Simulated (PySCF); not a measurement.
## Electronic structure of C6H11Al (AlEt2(CCH)) in real space

Input file:

```
{"job": {"kind": "nmr", "xc": "PBE0", "basis": {"default": "pcSseg-1", "Al": "pcSseg-2"}}, "charge": 0, "multiplicity": 1}
Al     0.039736     0.053817    -0.033211
C      1.969868     0.025967     0.317835
C      2.497571    -1.121638     1.178972
H      2.270651     1.004069     0.736379
H      2.454127    -0.001160    -0.679407
H      3.597570    -1.115166     1.259516
H      2.101969    -1.076839     2.206590
H      2.205614    -2.102840     0.772866
C     -0.955760     1.697118    -0.427394
C     -2.338974     1.540113    -1.058498
H     -0.312582     2.348315    -1.048816
H     -1.036686     2.244374     0.533108
H     -2.856519     2.506144    -1.181805
H     -2.281732     1.076486    -2.056445
H     -2.993318     0.893370    -0.452621
C     -0.908508    -1.622309    -0.002014
C     -1.495209    -2.695034     0.003601
H     -2.014138    -3.637876     0.009062
```

Run with:

```sh
OMP_NUM_THREADS=1 python probes_run.py task.json out
```

Geometry: PBE0-D3(BJ)/def2-SVP.

The calculation used PySCF, PBE0/pcSseg-1 Al:pcSseg-2, SCF density, gas phase, non-relativistic.

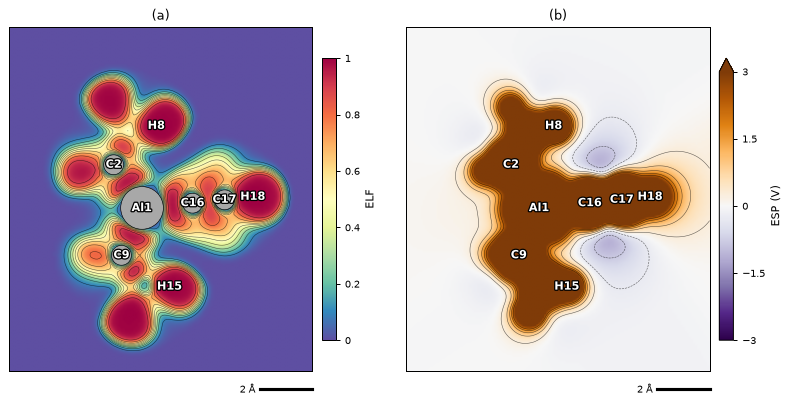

Figure 1. (a) ELF; (b) molecular electrostatic potential on the plane of atoms C2, Al1 and C9. Grey discs cover the atomic cores in the ELF map.

Question: What do the fields say about this system?

Answer: The section cuts through Al, C and H sites.
C–C (1.22 Å): the ELF peaks at about 0.85 between the atoms (a multiple bond).
C–Al (1.93 Å): the ELF peaks at about 0.95 between the atoms, as expected for a polar covalent bond.
C–H (1.08 Å): the ELF climbs to about 1 towards the hydrogen, as it does in any bond to H: a covalent bond by its length.
In this plane, outside the dense part of the molecule, the potential is most negative (−1.1 V) near C16.

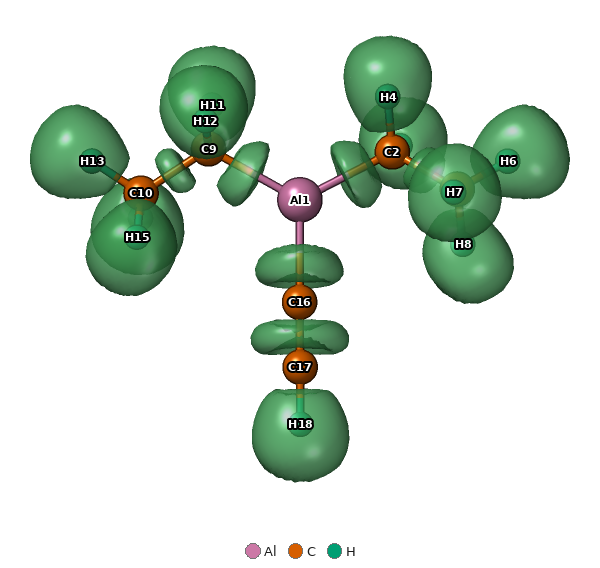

Figure 2. Isosurface of the ELF at 0.8 (green), seen across its widest extent. Only the valence region is drawn (cores and ρ < 0.01 e/Å³ removed).

Question: Describe the localisation domains.

Answer: The ELF exceeds this value in two regions between bonded Al–C atoms (shared pairs), three regions between bonded C–C atoms (shared pairs), eleven regions around hydrogen nuclei and one lobe of the valence shell of C pointing towards Al (polar bonds).

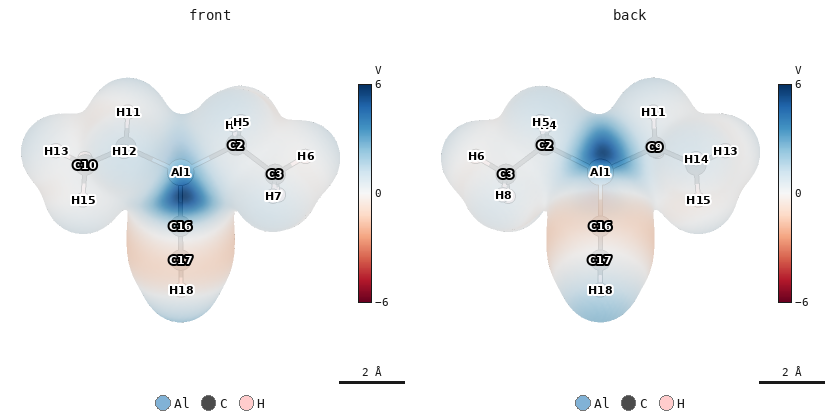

Figure 3. The molecular electrostatic potential painted on the density surface at 0.004 e/bohr³, seen from the front and from behind; red is negative and blue positive.

Question: Describe the electrostatic potential map.

Answer: The most negative region (about −1.1 V) lies over C16 and C17, the most positive (about +5.2 V) over Al1.

Question: What dipole moment does the calculation give?

Answer: Its dipole moment is 0.26 D.

The PBE0/pcSseg-1 Al:pcSseg-2 NMR shielding run behind this (18 atoms in its input) took 33 s (wall time) on one thread of Arm Neoverse V2, with a peak memory of 1.3 GiB. The host was shared, so the time is rough.
